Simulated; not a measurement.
# interstitial Si in Si: molecular dynamics, part 2 of 2

The plan is to see whether the interstitial stays in its void or moves on. The start is relaxed first. Runs: 300 steps of 2 fs under a Langevin thermostat at 900 K; 300 steps of 2 fs at constant energy, with velocities drawn for 1260 K. The host cell (diamond) has 16 atoms; the extra atom is the last.

DFT PBE, plane waves, PAW, scalar-relativistic, no spin polarisation. Earlier steps stand in the parts before.

## 6. Snapshots as a file

Positions (Å) and forces (eV/Å):

```xyz
17
Lattice="0.000 5.430 5.430 5.430 0.000 5.430 5.430 5.430 0.000" Properties=species:S:1:pos:R:3:forces:R:3 pbc="T T T" time_fs=100.0 T=911 dE=1.8920
Si    0.144    0.252   -0.014   -2.675   -0.739   -1.010
Si    1.260    1.538    1.353    0.820    1.302    0.975
Si    2.804    2.944    0.173   -0.438    0.353   -0.362
Si    4.333    4.270    1.494   -0.311    0.232   -0.271
Si    2.489   -0.038    2.555    0.178    1.519    0.514
Si    3.642    1.361    4.149    1.199   -0.505    0.443
Si    5.278    2.658    2.954   -0.291    0.113    0.151
Si    6.851    3.986    3.914   -0.324   -0.117    1.880
Si   -0.065    2.737    2.907   -0.605    0.560   -1.248
Si    1.258    4.210    4.054    1.441    0.223    0.191
Si    2.966    5.571    2.919   -1.958   -1.500   -1.316
Si    4.122    6.792    4.315    0.661    1.323    0.051
Si    2.477    2.839    5.535    0.118    0.098    0.682
Si    4.008    4.244    6.828    0.967   -2.170   -0.559
Si    5.648    5.487    5.571    0.358   -2.011   -1.464
Si    6.718    6.773    7.079    1.876    0.955    0.171
Si    4.190    6.802    6.719   -1.017    0.365    1.173
17
Lattice="0.000 5.430 5.430 5.430 0.000 5.430 5.430 5.430 0.000" Properties=species:S:1:pos:R:3:forces:R:3 pbc="T T T" time_fs=200.0 T=1098 dE=2.0153
Si   -0.194    0.308   -0.023   -1.206   -1.009   -0.006
Si    1.189    1.389    1.435    1.091    0.829   -0.781
Si    2.843    2.968    0.230   -2.679   -1.244   -0.603
Si    4.090    4.114    1.582    1.595    2.108    0.285
Si    2.497   -0.002    2.763   -0.261   -1.015   -0.289
Si    3.472    1.468    4.183    1.374    1.098    1.197
Si    5.265    2.551    2.819    0.779    1.490    2.033
Si    6.739    4.024    4.186   -0.530   -0.553    0.134
Si    0.020    2.694    2.888   -0.109   -0.255    0.278
Si    1.137    4.385    3.949    0.569    0.733    0.952
Si    2.867    5.591    2.904   -0.115    0.419    0.239
Si    4.141    6.988    4.446    0.064   -1.071   -1.477
Si    2.584    3.326    5.486   -0.141   -1.705    0.457
Si    4.192    4.065    7.012   -0.725    0.796   -0.894
Si    5.661    5.582    5.625    0.955   -0.547   -0.327
Si    6.989    7.053    7.035    0.531    0.131   -1.255
Si    4.101    6.610    6.921   -1.192   -0.206    0.058
17
Lattice="0.000 5.430 5.430 5.430 0.000 5.430 5.430 5.430 0.000" Properties=species:S:1:pos:R:3:forces:R:3 pbc="T T T" time_fs=300.0 T=844 dE=2.3993
Si   -0.151    0.143    0.028   -1.527   -0.389    0.980
Si    1.155    1.468    1.468   -0.097   -0.801    0.347
Si    2.589    2.856    0.278   -0.547   -0.165   -0.688
Si    3.824    4.116    1.654    1.671    1.600    0.069
Si    2.202   -0.475    2.719   -0.215    0.426   -0.173
Si    3.526    1.202    4.182    0.867   -1.036    0.423
Si    5.409    2.707    2.682    0.249    0.755    1.036
Si    6.379    4.013    4.547   -0.273   -0.077   -0.925
Si    0.072    2.862    3.022   -1.748   -1.035   -2.354
Si    1.210    4.315    4.120    2.296    1.664    1.136
Si    2.737    5.765    2.958    0.209   -0.778    0.074
Si    4.076    7.098    4.373   -0.445   -0.585   -0.407
Si    2.985    3.096    5.223   -2.204   -0.435   -0.600
Si    4.039    4.112    6.816    1.356    0.537    2.414
Si    5.353    5.770    5.753    1.585    0.184    0.168
Si    7.211    7.209    6.907   -1.291   -0.013   -1.129
Si    3.725    6.657    7.332    0.114    0.148   -0.372
17
Lattice="0.000 5.430 5.430 5.430 0.000 5.430 5.430 5.430 0.000" Properties=species:S:1:pos:R:3:forces:R:3 pbc="T T T" time_fs=400.0 T=813 dE=2.1836
Si   -0.148    0.051    0.201   -0.314    0.960    0.908
Si    1.049    1.743    1.563    1.056   -1.990   -1.028
Si    2.598    2.981    0.178   -0.631   -0.366    0.357
Si    3.973    4.109    1.697    0.086    0.769    0.235
Si    2.206   -0.025    3.181   -0.761    0.013   -0.956
Si    3.613    1.317    4.441    0.656    0.729    1.027
Si    5.286    2.713    3.149   -0.383   -0.052   -0.681
Si    6.186    4.182    4.617    1.514   -0.980   -0.104
Si   -0.260    2.901    2.943    0.306   -0.207    1.314
Si    1.230    4.351    4.126   -1.884   -0.497    0.532
Si    2.606    5.666    3.022    1.300   -0.671   -1.801
Si    3.921    6.868    4.345    0.842    1.019    1.125
Si    2.691    3.312    5.479    0.387   -2.204    0.432
Si    3.906    4.245    7.126   -0.376    1.121   -0.211
Si    5.465    5.830    5.866   -0.227    1.287    1.012
Si    7.077    7.309    7.218   -1.347    0.406   -1.248
Si    3.793    6.659    7.414   -0.223    0.664   -0.913
17
Lattice="0.000 5.430 5.430 5.430 0.000 5.430 5.430 5.430 0.000" Properties=species:S:1:pos:R:3:forces:R:3 pbc="T T T" time_fs=500.0 T=811 dE=1.5541
Si   -0.028    0.376    0.491    0.123   -0.161   -2.325
Si    1.200    1.672    1.815    0.995    0.094    0.420
Si    2.719    2.957    0.367   -0.350   -0.141   -0.148
Si    4.010    4.459    1.622   -0.172   -0.619    0.802
Si    2.474   -0.104    2.965   -0.567    1.186    0.885
Si    4.051    1.513    4.145    0.082   -1.415    1.597
Si    5.359    2.980    2.926    0.968    0.770    0.107
Si    6.603    4.067    4.642   -0.619    1.220   -1.089
Si   -0.151    3.039    3.083    0.703    0.548    0.976
Si    1.466    4.418    4.558   -2.338   -0.623   -0.103
Si    2.696    5.634    3.136    0.111    0.502   -1.083
Si    4.006    6.983    4.380    1.208    0.222    0.678
Si    2.881    2.915    5.541   -0.595   -0.472    0.294
Si    3.946    4.232    7.025    1.237    0.326    0.068
Si    5.508    5.737    5.941   -0.013    0.105   -0.517
Si    7.046    7.195    7.186   -0.735   -0.460   -0.412
Si    3.874    6.981    7.178   -0.039   -1.081   -0.150
17
Lattice="0.000 5.430 5.430 5.430 0.000 5.430 5.430 5.430 0.000" Properties=species:S:1:pos:R:3:forces:R:3 pbc="T T T" time_fs=600.0 T=722 dE=2.0837
Si    0.480    0.304    0.275   -0.328   -0.640    0.245
Si    1.510    1.874    1.730    0.036   -0.542   -0.320
Si    2.930    3.001    0.104    0.446    0.554    1.815
Si    4.168    4.610    1.522   -0.355    0.722   -0.841
Si    2.616    0.038    2.964   -0.475   -0.441   -0.281
Si    4.159    1.090    4.403    0.231    0.993   -0.021
Si    5.317    3.215    2.922    1.171    0.247    1.664
Si    6.692    4.180    4.639   -0.725    1.052   -1.273
Si    0.046    3.252    3.023   -0.623   -0.009   -2.451
Si    1.649    4.164    4.222    0.461    2.256    1.050
Si    2.780    5.917    3.029    1.808   -1.637    0.586
Si    4.371    7.218    4.265   -0.476   -1.917    0.491
Si    2.908    2.775    5.537    0.669   -0.356    0.399
Si    4.125    4.407    6.766   -0.183   -0.665    1.129
Si    5.649    5.884    5.864    0.572    0.654   -0.468
Si    7.084    7.426    7.352   -1.530    0.490   -1.617
Si    4.126    7.081    7.309   -0.698   -0.761   -0.107
```

On run 1: Against a set 900 K the second half averages 845 K with a spread of 200 K (in equilibrium 17 atoms would scatter by about 178 K, over a far longer run). The farthest move is 0.72 Å against a mean nearest distance of 2.3 Å: a large displacement, and the run is too short to tell whether atoms leave their places. The interstitial Si17 strays up to 0.54 Å from where this run began and ends 0.26 Å from it (the host's drift taken out), so it has kept its site.

## 7. Run 2

300 steps of 2 fs at constant energy, with velocities drawn for 1260 K, starting from the last frame of an earlier run, with new velocities.

The input, input.yaml:

```yaml
accuracy: low
crystal:
  lattice:
    - [0.0, 5.43, 5.43]
    - [5.43, 0.0, 5.43]
    - [5.43, 5.43, 0.0]
  atoms:
    - { symbol: Si, position: [0.00904261, 0.04151666, 0.04696889] }
    - { symbol: Si, position: [0.19281178, 0.12585519, 0.15229782] }
    - { symbol: Si, position: [0.01612037, 0.00295988, 0.53659142] }
    - { symbol: Si, position: [0.18078211, 0.09946143, 0.66819039] }
    - { symbol: Si, position: [0.03563109, 0.51026634, -0.02857952] }
    - { symbol: Si, position: [0.12287393, 0.68796832, 0.07788961] }
    - { symbol: Si, position: [0.0755015, 0.46255144, 0.5166146] }
    - { symbol: Si, position: [0.19586017, 0.65848279, 0.57399236] }
    - { symbol: Si, position: [0.57368178, -0.01690688, 0.02530998] }
    - { symbol: Si, position: [0.62034982, 0.1572157, 0.14649917] }
    - { symbol: Si, position: [0.56780899, -0.0099454, 0.52192912] }
    - { symbol: Si, position: [0.65489863, 0.13057079, 0.67437799] }
    - { symbol: Si, position: [0.49759323, 0.52207218, 0.01340802] }
    - { symbol: Si, position: [0.6490279, 0.59707414, 0.16254048] }
    - { symbol: Si, position: [0.56164648, 0.51830513, 0.52200451] }
    - { symbol: Si, position: [0.70844381, 0.6455189, 0.65918117] }
    - { symbol: Si, position: [0.94506173, 0.4009438, 0.35896687] }
basis:
  ecutwfc: 420.0
kpoints:
  mp_grid: { grid: [2, 2, 2] }
hamiltonian:
  xc: pbe
  pseudopotentials: { kind: paw, paw: { folder: soft_1 } }
scf:
  occupations: { method: fermi_dirac, width: 0.02 }
  lower_state_search: "off"
md:
  timestep: 2
  n_steps: 300
  ensemble: nve
  temperature: 1260.0
  initial_velocities: maxwell_boltzmann
  seed: 955117
```

Command:

```sh
dft run input.yaml --threads 1 --pin off --max-ram 3072MiB --backend cpu --events-out ev --progress --plain --runs-dir out
```

Log, cut to the lines that bear on the results:

```text
Warning: md: disabling space-group detection — thermal motion breaks the input geometry's symmetry, so no spatial operation reduces the k-mesh or symmetrises the density; time reversal is kept, so that k and −k are solved as one point where they differ and the mesh holds both, and exact [...]
Warning: RAYON_NUM_THREADS=1 ignored (pool sized by the plan → 1); use --threads N
[...]
Pseudopotentials: kind: paw
Pseudopotential: Si, paw, valence charge 4, recommended cutoff 420 eV (normal), <dir>
Functional definition: PBE
[...]
Crystal: 17 atoms, lattice volume = 320.206 Å³
[...]
md step    15: t =    30.00 fs  T =  1123.6 K  F+E_penalty+E_count = -10802.19565103 eV  E_kin = 2.323877 eV  conserved = -10799.87177439 eV  (4 SCF iters)
[...]
md step    20: t =    40.00 fs  T =   916.5 K  F+E_penalty+E_count = -10801.76531900 eV  E_kin = 1.895402 eV  conserved = -10799.86991725 eV  (7 SCF iters)
md step    21: t =    42.00 fs  T =   884.2 K  F+E_penalty+E_count = -10801.69854648 eV  E_kin = 1.828572 eV  conserved = -10799.86997429 eV  (4 SCF iters)
md step    22: t =    44.00 fs  T =   858.0 K  F+E_penalty+E_count = -10801.64465616 eV  E_kin = 1.774564 eV  conserved = -10799.87009256 eV  (5 SCF iters)
```

## 8. More of the same log: dynamics from the last frame of the run before

Output, continued, cut to the lines that bear on the results:

```text
md step    23: t =    46.00 fs  T =   838.0 K  F+E_penalty+E_count = -10801.60338110 eV  E_kin = 1.733216 eV  conserved = -10799.87016532 eV  (4 SCF iters)
[...]
md step    35: t =    70.00 fs  T =  1172.3 K  F+E_penalty+E_count = -10802.29829618 eV  E_kin = 2.424607 eV  conserved = -10799.87368898 eV  (4 SCF iters)
[...]
  atom   5  Si    -1.58176696    -0.62584938     0.58832122
  atom   6  Si     0.74222005     1.23450004     0.08347855
  atom   7  Si    -1.41820916    -1.83226271    -0.83076259
  atom   8  Si     1.64624864     0.95118471     0.00626936
[...]
--- Band table (eV; the first three rows and the last of 8) ---
[...]
--- MD trajectory: 300 steps, t = 0.0 → 600.0 fs ---
  final state: T = 1050.6 K   F+E_penalty+E_count = -10802.04244686 eV   E_kin = 2.172843 eV
  conserved energy: peak-to-peak 9.150e-3 eV (5.382e-4 eV/atom) over 600.0 fs
```

Wall time 11 min (1 thread of Intel Xeon 6975P-C (Granite Rapids), shared host); peak memory 0.66 GiB.

## 9. The trajectory

One step in 12; energies are changes from step 0; msd is the mean square displacement from the start, the centre of mass held:

```tsv
time (fs)	T (K)	potential energy change (meV/atom)	total energy change (meV/atom)	msd Si (Å²)
0.0	1260	0.0	0.00	0.000
24.0	1166	11.4	-0.02	0.039
48.0	824	53.2	0.17	0.110
72.0	1156	12.6	0.02	0.137
96.0	1133	15.6	0.12	0.203
120.0	1069	23.4	0.21	0.319
144.0	1178	10.1	0.04	0.434
168.0	1170	11.0	0.06	0.542
192.0	657	73.7	0.41	0.620
216.0	1220	4.9	0.02	0.623
240.0	901	43.8	0.11	0.611
264.0	1144	14.2	0.06	0.620
288.0	823	53.3	0.17	0.594
312.0	902	43.8	0.25	0.476
336.0	825	53.0	0.17	0.388
360.0	1014	30.1	0.15	0.324
384.0	1124	16.8	0.19	0.287
408.0	1025	28.8	0.23	0.295
432.0	1028	28.5	0.21	0.333
456.0	1213	5.7	0.06	0.357
480.0	831	52.5	0.28	0.407
504.0	974	35.0	0.20	0.439
528.0	975	34.8	0.14	0.428
552.0	890	45.2	0.15	0.402
576.0	1172	10.7	0.05	0.367
600.0	1051	25.7	0.20	0.362
```

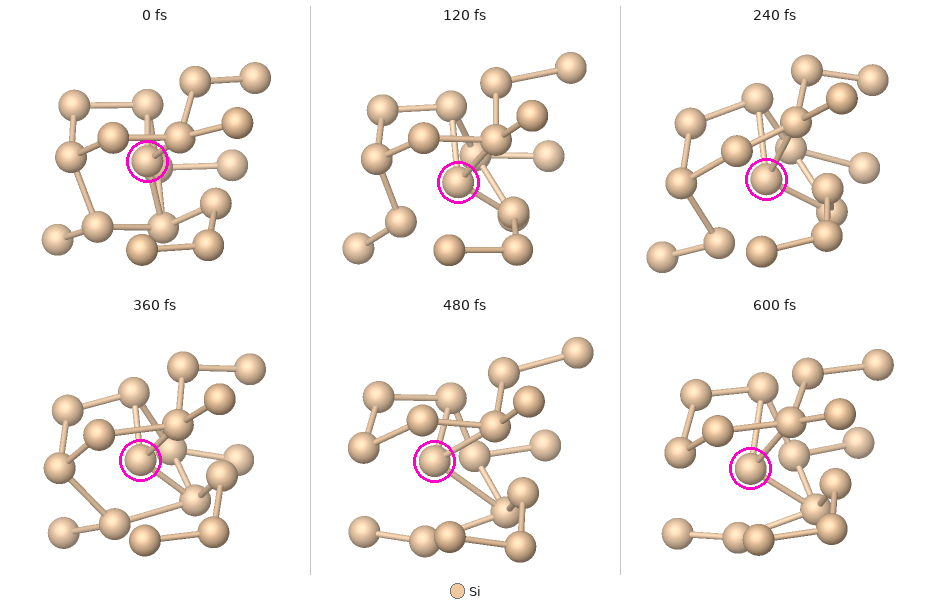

Six frames of the run, seen slightly off an axis. Each atom of the cell is drawn once, at one copy chosen for all pictures, so bonds across the cell's faces may be missing. Atoms are followed across the cell's faces. Sticks are the contacts of the first frame, kept unless stretched by 40 %.

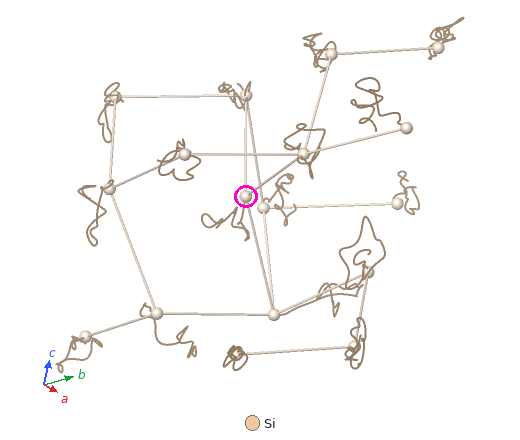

The track of every atom over the whole run, drawn from its starting place (pale balls).

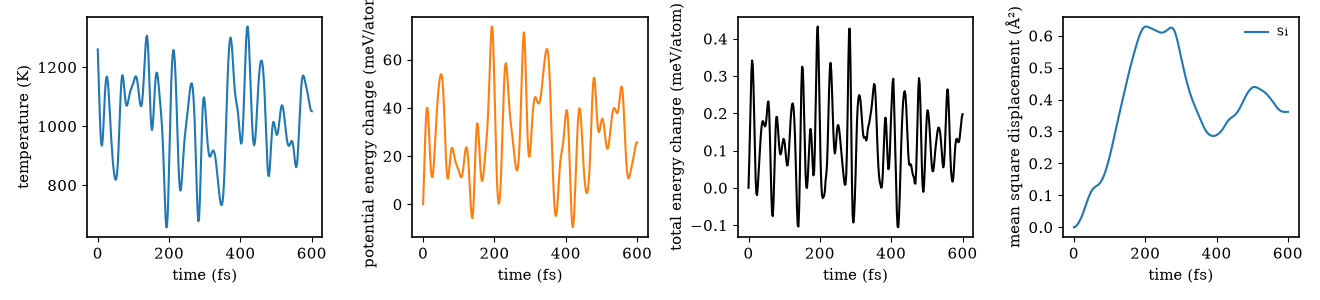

Time series of the run, each on its own scale.

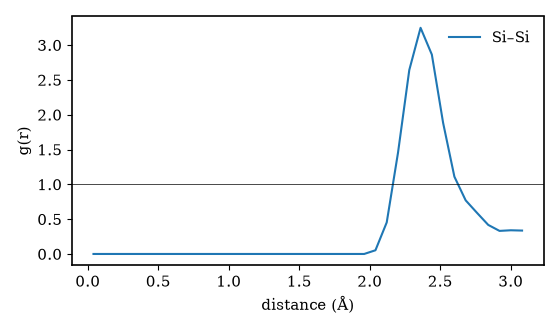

Pair distribution functions over the second half of the run, in bins of 0.08 Å, lightly smoothed, out to 3.1 Å.

First peaks of g(r) (not always the tallest), and, where a minimum follows, the mean number of second-named atoms round a first-named one up to the next minimum:

```tsv
pair	peak (Å)	height	minimum (Å)	neighbours
Si–Si	2.36	3.2	-	-
```

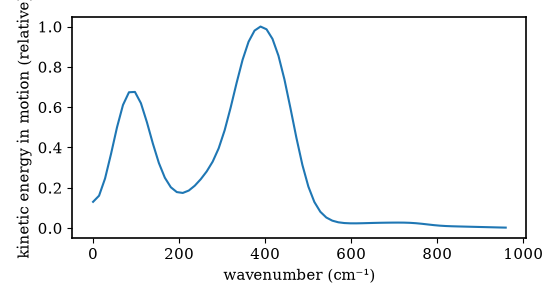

Power spectrum of the mass-weighted velocities; a run of 600 fs resolves no finer than about 110 cm⁻¹.

Maxima of the velocity power spectrum (cm⁻¹, relative height; resolution about 110 cm⁻¹): 100 (68), 390 (100).

## 10. Positions and forces

Extended XYZ, with forces in eV/Å:

```xyz
17
Lattice="0.000 5.430 5.430 5.430 0.000 5.430 5.430 5.430 0.000" Properties=species:S:1:pos:R:3:forces:R:3 pbc="T T T" time_fs=100.0 T=1147 dE=0.2356
Si    0.250    0.427    0.154   -0.456   -0.374    0.523
Si    1.548    1.922    1.455   -0.414   -0.609   -0.155
Si    2.883    3.200    0.032   -0.945    0.769    0.767
Si    4.202    4.449    1.519    0.268    0.978    0.100
Si    3.461   -0.803    3.377   -0.862    0.163    0.422
Si    3.784    1.338    4.425    1.304    0.610   -0.445
Si    5.359    3.167    3.107   -2.120   -0.707    0.077
Si    6.695    4.466    4.276    0.862    1.816    1.245
Si    0.307    3.167    2.972    0.611   -0.551    0.880
Si    1.747    4.564    4.240   -2.175   -0.061    0.474
Si    2.978    5.939    3.044    0.536    0.950   -2.119
Si    4.323    7.289    4.361    0.336   -0.066   -0.964
Si    2.637    3.055    5.630    1.285   -0.536    0.924
Si    4.590    4.139    6.731   -1.427   -0.743   -0.955
Si    5.389    6.086    5.947    2.699    0.006   -1.102
Si    6.789    7.484    7.299    1.510   -1.867   -0.673
Si    3.669    6.549    7.358   -1.011    0.220    1.000
17
Lattice="0.000 5.430 5.430 5.430 0.000 5.430 5.430 5.430 0.000" Properties=species:S:1:pos:R:3:forces:R:3 pbc="T T T" time_fs=200.0 T=868 dE=0.8127
Si   -0.223    0.065    0.151   -0.406    2.018    0.226
Si    1.374    1.301    1.573   -1.573    0.755    0.049
Si    2.196    3.268    0.349   -0.265   -0.142   -0.028
Si    3.913    4.317    1.639    0.853   -0.795    0.868
Si    3.864   -0.789    3.769   -0.565   -0.324    0.103
Si    4.165    1.984    4.078    0.219   -0.185    0.744
Si    5.857    3.168    2.933   -1.969   -1.966   -2.085
Si    6.907    4.765    3.885    0.881    2.356    2.031
Si    0.354    2.902    3.092   -0.264   -0.832   -0.078
Si    1.359    4.606    4.313    2.353   -0.572   -0.242
Si    3.073    5.849    3.158   -1.860    0.377   -1.004
Si    3.878    7.522    4.532    0.390    0.474   -0.475
Si    2.981    3.489    5.801   -0.791   -1.198   -1.819
Si    4.826    4.272    6.872    0.651    0.652   -0.460
Si    5.476    6.224    5.505    1.139   -1.173    0.364
Si    7.129    7.258    6.829    0.150   -0.063    1.487
Si    3.481    6.235    7.447    1.056    0.617    0.320
17
Lattice="0.000 5.430 5.430 5.430 0.000 5.430 5.430 5.430 0.000" Properties=species:S:1:pos:R:3:forces:R:3 pbc="T T T" time_fs=300.0 T=1082 dE=0.3689
Si    0.174    0.084    0.444    0.765    0.155   -1.674
Si    1.331    1.194    2.089    0.243    0.064    0.152
Si    1.927    3.115    0.476    0.477    0.807   -0.204
Si    3.844    4.556    1.478   -1.651   -0.510    0.066
Si    3.767   -0.719    3.623    0.113    0.503    0.116
Si    4.950    1.615    4.064   -1.112    0.495    0.958
Si    5.494    3.486    2.637    1.246   -0.940    0.424
Si    6.864    5.028    3.885   -0.269   -0.736    0.059
Si    0.090    2.882    3.147    0.076    0.482    0.974
Si    1.681    4.224    4.461   -1.837    0.998   -1.111
Si    2.550    5.916    2.989    0.438   -0.198    0.792
Si    3.623    7.321    4.651    0.754   -0.208   -0.775
Si    3.334    3.090    5.416    0.376   -2.127    0.514
Si    4.705    4.271    6.807    0.069    0.228    0.425
Si    5.507    6.006    5.519    0.903    1.349    0.683
Si    7.094    7.479    6.971   -0.866    0.012   -1.370
Si    3.676    6.888    7.267    0.276   -0.376   -0.029
17
Lattice="0.000 5.430 5.430 5.430 0.000 5.430 5.430 5.430 0.000" Properties=species:S:1:pos:R:3:forces:R:3 pbc="T T T" time_fs=400.0 T=952 dE=0.6397
Si    0.532    0.204    0.512   -1.098    0.082   -1.597
Si    1.299    1.334    2.206    2.057   -0.133    0.894
Si    2.482    3.177    0.320   -0.416   -0.020   -0.355
Si    4.186    4.462    1.387   -1.151    0.594   -0.782
Si    3.267   -0.316    3.384    2.670    0.883   -0.246
Si    4.584    1.682    4.700    0.059   -0.841   -1.402
Si    5.234    3.133    2.838    1.135   -1.422    1.181
Si    6.591    4.776    3.774   -0.854   -0.672    0.113
Si    0.202    3.082    3.090   -0.846    1.377    0.281
Si    1.733    4.517    4.343    0.004   -2.011    0.322
Si    2.949    5.777    2.919   -0.633    0.694   -1.166
Si    3.881    7.346    4.269    1.203    0.454    0.748
Si    3.050    2.961    5.718   -1.668    0.462    0.594
Si    4.605    4.383    6.707   -1.233   -2.043    2.551
Si    5.530    5.832    5.414    0.541    3.027    0.100
Si    6.750    7.157    7.142    1.173   -0.205   -1.132
Si    3.736    6.931    7.201   -0.946   -0.224   -0.102
17
Lattice="0.000 5.430 5.430 5.430 0.000 5.430 5.430 5.430 0.000" Properties=species:S:1:pos:R:3:forces:R:3 pbc="T T T" time_fs=500.0 T=975 dE=0.5920
Si    0.259    0.588    0.238    0.301   -0.916    1.137
Si    1.247    0.955    2.359    0.296    0.821   -0.091
Si    2.777    3.298   -0.122   -1.092   -0.363   -1.109
Si    4.296    4.224    1.287    0.412    1.856   -0.745
Si    3.356   -0.285    3.756    0.007    1.355    0.425
Si    4.288    1.865    4.517   -2.244    0.503    0.154
Si    5.304    2.962    2.797    1.793   -1.896    0.045
Si    6.460    4.595    4.087    1.227   -0.875   -1.431
Si    0.409    3.217    2.837    0.710   -0.736    0.583
Si    1.591    4.774    4.292    0.974   -1.388   -0.331
Si    3.459    5.574    2.984   -2.232    0.615   -0.367
Si    4.413    7.282    4.193    0.136    0.767    0.270
Si    2.569    3.234    5.904    0.958   -0.709   -0.545
Si    4.207    4.411    7.210   -0.222    0.155   -1.691
Si    5.562    5.829    5.640   -1.222    0.660    1.860
Si    7.031    6.807    7.111    0.297    1.349    0.754
Si    3.380    7.107    6.834   -0.099   -1.197    1.082
17
Lattice="0.000 5.430 5.430 5.430 0.000 5.430 5.430 5.430 0.000" Properties=species:S:1:pos:R:3:forces:R:3 pbc="T T T" time_fs=600.0 T=1051 dE=0.4364
Si    0.374    0.285    0.340   -1.363    0.087   -1.367
Si    1.304    0.773    2.314    0.108    0.060    1.551
Si    2.592    3.157   -0.044    0.724   -1.058   -0.380
Si    3.818    4.670    1.164    1.379   -0.267    0.495
Si    3.401   -0.157    3.688   -1.582   -0.626    0.588
Si    4.415    1.729    4.442    0.742    1.234    0.084
Si    5.303    3.272    2.588   -1.418   -1.832   -0.831
Si    6.365    4.341    4.224    1.646    0.951    0.006
Si    0.487    2.939    2.865   -0.474   -0.073    0.021
Si    1.592    4.452    4.227    0.399   -1.107    1.387
Si    2.914    5.738    2.986    0.625    2.346   -0.387
Si    4.419    7.291    4.329   -1.794    0.090   -0.864
Si    3.133    3.292    5.704   -1.033   -0.856    0.525
Si    4.472    4.530    7.254    0.550   -0.404   -1.772
Si    5.745    5.994    5.647   -1.310   -0.971    0.502
Si    6.908    7.183    7.090    1.960    1.763    0.580
Si    3.369    6.947    7.109    0.840    0.662   -0.137
```

On run 2: The temperature starts at 1260 K and averages 1022 K in the second half, where it ranges from 733 to 1337 K. The total energy strays from its start by at most 0.43 meV/atom, 0.3 % of the mean kinetic energy, so a step of 2 fs is short enough over this time. The atom that moves most swings out by 1.74 Å (the median distance to the nearest neighbour, bonds to H left out, is 2.23 Å), and none ends a neighbour distance from its start. The interstitial Si17 strays up to 1.24 Å from where this run began and ends 0.84 Å from it (the host's drift taken out).

## 11. Summary of results

The summary covers parts 1 to 2.

| quantity | value |
| --- | --- |
| relaxation of the start | 2 moves, 0.163 eV lower |
| run 1: length | 300 steps of 2 fs |
| run 1: temperature, first and last step | 847 and 722 K |
| run 1: temperature, second half | mean 845 K, from 507 to 1710 K |
| run 1: potential energy, second half | +116 meV/atom from this run's first step |
| run 1: mean square displacement, second half | Si 0.089 Å² |
| run 2: length | 300 steps of 2 fs |
| run 2: temperature, first and last step | 1260 and 1051 K |
| run 2: temperature, second half | mean 1022 K, from 733 to 1337 K |
| run 2: potential energy, second half | +29 meV/atom from this run's first step |
| run 2: largest change of the total energy | 0.43 meV/atom |
| run 2: mean square displacement, second half | Si 0.376 Å² |

In words: Mean temperatures of the second halves: 845 K, 1022 K. In the last run: the interstitial Si17 strays up to 1.24 Å from where this run began and ends 0.84 Å from it (the host's drift taken out). A run of 600 fs with 17 atoms shows the motion but fixes no equilibrium value. Accuracy level and mesh were kept low to afford the steps.
